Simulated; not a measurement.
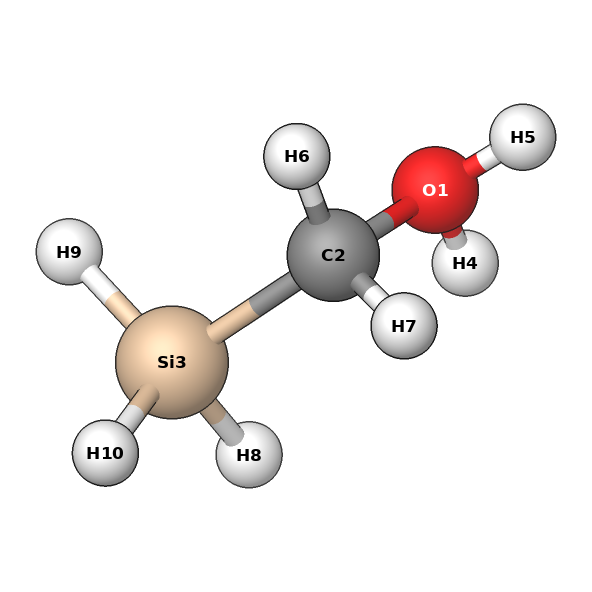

State: charge +1, singlet. Computed geometry: PBE0-D4/def2-TZVP optimisation. No frequency run is at hand to confirm it as a minimum.

**Describe the coordination of atom 1.**

O1 has 3 neighbours (C2 at 1.52, H4 at 0.97, H5 at 0.97 Å); the arrangement is trigonal pyramidal.

**Describe the coordination of atom 2.**

C2 has 4 neighbours (O1 at 1.52, Si3 at 1.92, H6 at 1.09, H7 at 1.09 Å); the arrangement is tetrahedral.

**How are the neighbours of atom 3 arranged?**

Si3 has 4 neighbours (C2 at 1.92, H8 at 1.49, H9 at 1.48, H10 at 1.48 Å); the arrangement is tetrahedral.

A run of the PBE0-D4/def2-TZVP relaxation behind this (10 atoms in its input) took 26 s (wall time) on 2 threads of Arm Neoverse V2. The host was shared, and the program was a development build.
